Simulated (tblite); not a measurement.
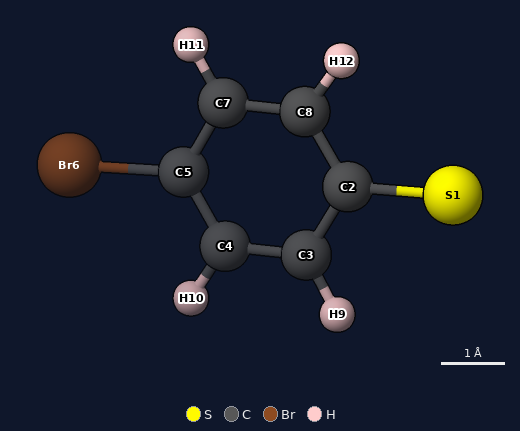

Figure 1. The structure as given in the input (ball-and-stick view, seen at a tilt; atoms are numbered from 1 in the order of the input).

C₆H₄BrS: geometry relaxation

C₆H₄BrS, multiplicity 2, computed with GFN2-xTB geometry optimisation, gas phase (tblite 0.8.0).

It belongs to a series of runs on one base structure; here: X = H replaced by Br.

The input:
```
{"job": {"kind": "relax", "xc": "GFN2-xTB", "basis": "xTB"}, "charge": 0, "multiplicity": 2}
S     -3.181300     0.004300    -0.075100
C     -1.409600    -0.000300    -0.043400
C     -0.704800    -1.202800    -0.012400
C      0.660800    -1.168300     0.006900
C      1.369700     0.005700     0.036800
Br     3.289700    -0.036200     0.070500
C      0.696400     1.218400     0.008100
C     -0.680100     1.185800    -0.015200
H     -1.228300    -2.150800    -0.024700
H      1.242200    -2.088300     0.034700
H      1.243200     2.144000     0.021000
H     -1.296600     2.087800    -0.033200
```

The first line tells a small driver script what to run in tblite; the rest is the geometry in Å.

Machine: 1 CPU thread, shared host.

Launch command:
```bash
OMP_NUM_THREADS=1 python <driver script> task.json out
```

What the program printed:
```
step      E/eV     max force
  0    -603.14865    1.489
  1    -603.19933    0.662
  2    -603.21998    0.419
  3    -603.23555    0.426
  4    -603.24355    0.276
  5    -603.24925    0.139
  6    -603.25065    0.095
  7    -603.25172    0.090
  8    -603.25237    0.073
  9    -603.25282    0.061
 10    -603.25317    0.046
 11    -603.25351    0.052
 12    -603.25374    0.039
 13    -603.25383    0.016
 14    -603.25386    0.013
 15    -603.25387    0.012
 16    -603.25388    0.010
```

Trajectory as extended XYZ (Å, eV, eV/Å), 9 of the 17 frames kept, from step=0 to step=16:
```
12
Properties=species:S:1:pos:R:3:forces:R:3 step=0 energy=-603.14865
S    -3.1813    0.0043   -0.0751    1.1770   0.0450   0.0090
C    -1.4096   -0.0003   -0.0434   -0.8200  -0.2910   0.1170
C    -0.7048   -1.2028   -0.0124   -0.5110  -0.2470  -0.1240
C     0.6608   -1.1683    0.0069    0.7980  -1.2450   0.1750
C     1.3697    0.0057    0.0368    0.3520   0.6820  -0.1270
Br    3.2897   -0.0362    0.0705   -0.3700   0.0330   0.0050
C     0.6964    1.2184    0.0081   -0.1160  -0.0600   0.0850
C    -0.6801    1.1858   -0.0152   -0.7740   0.8170  -0.1230
H    -1.2283   -2.1508   -0.0247    0.0470   0.1320   0.0030
H     1.2422   -2.0883    0.0347   -0.2860   0.0280  -0.0400
H     1.2432    2.1440    0.0210   -0.0350   0.1530   0.0040
H    -1.2966    2.0878   -0.0332    0.5380  -0.0470   0.0170
12
Properties=species:S:1:pos:R:3:forces:R:3 step=2 energy=-603.21998
S    -3.1505    0.0054   -0.0749    0.2960   0.0080  -0.0010
C    -1.4262   -0.0040   -0.0399    0.2810  -0.0500   0.0690
C    -0.7065   -1.2077   -0.0156    0.1540   0.0390  -0.0400
C     0.6719   -1.1870    0.0116    0.0070   0.0880   0.0740
C     1.3751    0.0134    0.0330   -0.2460  -0.0460  -0.0730
Br    3.2797   -0.0345    0.0707   -0.1860   0.0840   0.0030
C     0.6871    1.2204    0.0103   -0.1850  -0.0190   0.0270
C    -0.6955    1.1976   -0.0185   -0.0570  -0.1360  -0.0430
H    -1.2291   -2.1498   -0.0247   -0.0480  -0.0320  -0.0060
H     1.2386   -2.0956    0.0338    0.0250  -0.3660  -0.0130
H     1.2413    2.1479    0.0211   -0.1470   0.0260   0.0030
H    -1.2846    2.0931   -0.0329    0.1050   0.4060   0.0000
12
Properties=species:S:1:pos:R:3:forces:R:3 step=4 energy=-603.24355
S    -3.1243    0.0060   -0.0749   -0.1800  -0.0400  -0.0030
C    -1.4167   -0.0077   -0.0350    0.2750  -0.0180  -0.0160
C    -0.6976   -1.2109   -0.0187   -0.0440  -0.0830   0.0380
C     0.6768   -1.1932    0.0173    0.1120  -0.2060  -0.0230
C     1.3648    0.0134    0.0278   -0.1230   0.0320   0.0170
Br    3.2647   -0.0284    0.0709   -0.0830   0.1050  -0.0010
C     0.6736    1.2220    0.0124    0.1140  -0.0750  -0.0280
C    -0.7044    1.1995   -0.0219    0.0680   0.1930   0.0300
H    -1.2314   -2.1501   -0.0251    0.0170   0.0390  -0.0090
H     1.2374   -2.1174    0.0327   -0.0680  -0.0050  -0.0010
H     1.2308    2.1499    0.0213   -0.1610  -0.0350   0.0020
H    -1.2725    2.1163   -0.0328    0.0730   0.0930  -0.0060
12
Properties=species:S:1:pos:R:3:forces:R:3 step=6 energy=-603.25065
S    -3.1199    0.0040   -0.0750   -0.0300  -0.0490   0.0020
C    -1.4040   -0.0078   -0.0340   -0.0600   0.0560  -0.0280
C    -0.6932   -1.2154   -0.0179   -0.0350   0.0300   0.0360
C     0.6812   -1.2028    0.0182   -0.0150  -0.0520  -0.0380
C     1.3568    0.0112    0.0267    0.0450  -0.0590   0.0320
Br    3.2548   -0.0203    0.0709   -0.0040   0.0950  -0.0020
C     0.6718    1.2205    0.0117    0.0430  -0.0510  -0.0240
C    -0.7045    1.2074   -0.0218    0.0470   0.0220   0.0280
H    -1.2324   -2.1494   -0.0258   -0.0160  -0.0040  -0.0060
H     1.2351   -2.1282    0.0322    0.0140  -0.0210   0.0040
H     1.2197    2.1498    0.0216   -0.0230   0.0260   0.0010
H    -1.2642    2.1302   -0.0330    0.0330   0.0070  -0.0050
12
Properties=species:S:1:pos:R:3:forces:R:3 step=8 energy=-603.25237
S    -3.1217    0.0003   -0.0749    0.0260  -0.0250   0.0000
C    -1.4039   -0.0044   -0.0354   -0.0580   0.0030   0.0100
C    -0.6946   -1.2145   -0.0154    0.0000   0.0310  -0.0080
C     0.6809   -1.2075    0.0160   -0.0430   0.0320   0.0040
C     1.3573    0.0066    0.0285    0.0230  -0.0180  -0.0030
Br    3.2529   -0.0120    0.0708    0.0430   0.0590   0.0010
C     0.6748    1.2173    0.0101   -0.0400  -0.0090   0.0090
C    -0.7018    1.2102   -0.0200    0.0020  -0.0570  -0.0080
H    -1.2337   -2.1491   -0.0263   -0.0240   0.0220   0.0010
H     1.2354   -2.1321    0.0323    0.0040  -0.0360  -0.0020
H     1.2155    2.1508    0.0217    0.0270  -0.0070  -0.0010
H    -1.2600    2.1338   -0.0334    0.0400   0.0060  -0.0010
12
Properties=species:S:1:pos:R:3:forces:R:3 step=10 energy=-603.25317
S    -3.1220   -0.0032   -0.0750   -0.0220  -0.0090  -0.0020
C    -1.4066   -0.0029   -0.0356    0.0180  -0.0320   0.0190
C    -0.6962   -1.2126   -0.0147    0.0140  -0.0090  -0.0200
C     0.6796   -1.2091    0.0152    0.0150   0.0070   0.0200
C     1.3588    0.0039    0.0292   -0.0100   0.0330  -0.0150
Br    3.2545   -0.0040    0.0709    0.0300   0.0300   0.0020
C     0.6753    1.2150    0.0098   -0.0220  -0.0070   0.0170
C    -0.7011    1.2091   -0.0196   -0.0090  -0.0110  -0.0160
H    -1.2358   -2.1473   -0.0265   -0.0210   0.0270   0.0030
H     1.2351   -2.1353    0.0322   -0.0400   0.0130  -0.0060
H     1.2148    2.1503    0.0216    0.0200  -0.0410  -0.0020
H    -1.2551    2.1355   -0.0336    0.0290  -0.0010   0.0000
12
Properties=species:S:1:pos:R:3:forces:R:3 step=12 energy=-603.25374
S    -3.1232   -0.0066   -0.0751   -0.0270  -0.0020   0.0000
C    -1.4082   -0.0035   -0.0345    0.0260  -0.0160   0.0000
C    -0.6963   -1.2118   -0.0155    0.0100  -0.0160  -0.0030
C     0.6796   -1.2092    0.0158    0.0270  -0.0110   0.0060
C     1.3595    0.0032    0.0288    0.0030   0.0250  -0.0020
Br    3.2575    0.0044    0.0710   -0.0120   0.0080   0.0000
C     0.6743    1.2130    0.0107    0.0070  -0.0120   0.0020
C    -0.7017    1.2074   -0.0203    0.0040   0.0240   0.0010
H    -1.2389   -2.1442   -0.0264   -0.0090   0.0000   0.0010
H     1.2322   -2.1373    0.0317   -0.0320   0.0220  -0.0040
H     1.2157    2.1471    0.0214    0.0100  -0.0250   0.0000
H    -1.2494    2.1369   -0.0338   -0.0080   0.0020  -0.0020
12
Properties=species:S:1:pos:R:3:forces:R:3 step=14 energy=-603.25386
S    -3.1241   -0.0073   -0.0750    0.0060  -0.0030   0.0010
C    -1.4077   -0.0040   -0.0343    0.0000   0.0030  -0.0050
C    -0.6957   -1.2122   -0.0158    0.0020   0.0020   0.0030
C     0.6803   -1.2090    0.0162   -0.0030   0.0010  -0.0020
C     1.3598    0.0036    0.0286    0.0040  -0.0010   0.0030
Br    3.2576    0.0062    0.0711   -0.0090   0.0060   0.0000
C     0.6742    1.2126    0.0110    0.0000  -0.0010  -0.0030
C    -0.7018    1.2075   -0.0204    0.0030   0.0050   0.0040
H    -1.2399   -2.1437   -0.0264    0.0010  -0.0050   0.0000
H     1.2307   -2.1372    0.0315   -0.0030  -0.0040  -0.0020
H     1.2164    2.1455    0.0214    0.0120  -0.0040   0.0010
H    -1.2487    2.1373   -0.0339   -0.0130   0.0020  -0.0020
12
Properties=species:S:1:pos:R:3:forces:R:3 step=16 energy=-603.25388
S    -3.1239   -0.0076   -0.0749    0.0080  -0.0020   0.0010
C    -1.4074   -0.0039   -0.0346   -0.0020   0.0030   0.0000
C    -0.6956   -1.2122   -0.0156   -0.0020   0.0050   0.0000
C     0.6805   -1.2089    0.0162   -0.0090  -0.0010  -0.0010
C     1.3600    0.0036    0.0288   -0.0070  -0.0040   0.0010
Br    3.2570    0.0068    0.0711    0.0040   0.0040   0.0010
C     0.6743    1.2125    0.0109   -0.0040   0.0040   0.0000
C    -0.7017    1.2080   -0.0202   -0.0010  -0.0020  -0.0010
H    -1.2399   -2.1439   -0.0264    0.0040   0.0020   0.0000
H     1.2301   -2.1373    0.0313    0.0030  -0.0070  -0.0010
H     1.2174    2.1448    0.0214    0.0100   0.0000   0.0000
H    -1.2496    2.1374   -0.0341   -0.0040  -0.0030  -0.0010
```

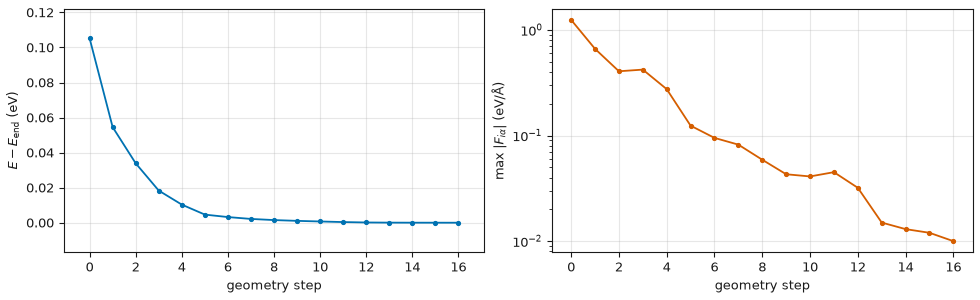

Figure 2. Progress of the relaxation, step by step (steps are counted from 0).

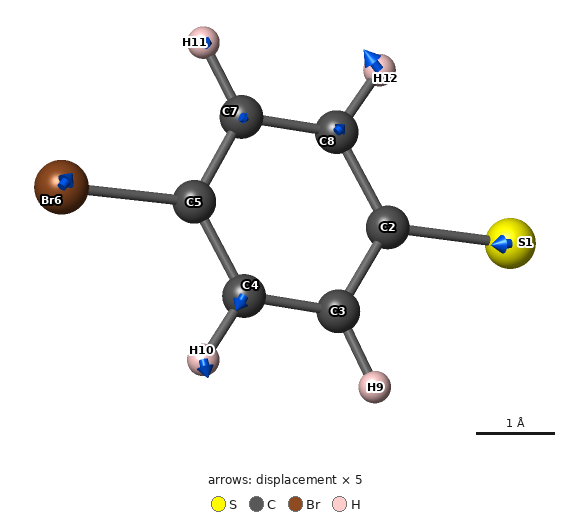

Figure 3. The starting structure with the displacements as blue arrows, magnified 5 times (ball-and-stick view, seen at a tilt). The two geometries are laid on each other by the best rigid fit. H12 moves most after the best rigid fit: 0.068 Å. By element the largest moves are H 0.068 Å, S 0.059 Å, Br 0.054 Å, C 0.046 Å. Distances before and after: S1–C2 1.772 → 1.717 Å, C5–Br6 1.921 → 1.897 Å, C4–C5 1.372 → 1.390 Å, C3–C4 1.366 → 1.376 Å. Among the angles that change: C2–C8–H12 114.0° → 119.3°, C5–C4–H10 116.5° → 120.1°, C3–C4–C5 122.6° → 119.4°. Over 16 geometry steps the energy falls by 0.105 eV. The largest force component goes from 1.2 to 0.01 eV/Å. (Atoms are counted from 1 in the order of the input.)

Key numbers:

```csv
quantity,value
outcome,converged
total energy,−603.2539 eV
peak memory,0.18 GiB
```

The GFN2-xTB geometry optimisation behind this (12 atoms in its input) took 0.11 s (wall time) on one thread of Arm Neoverse V2. The machine was shared with other jobs, which can slow a run.
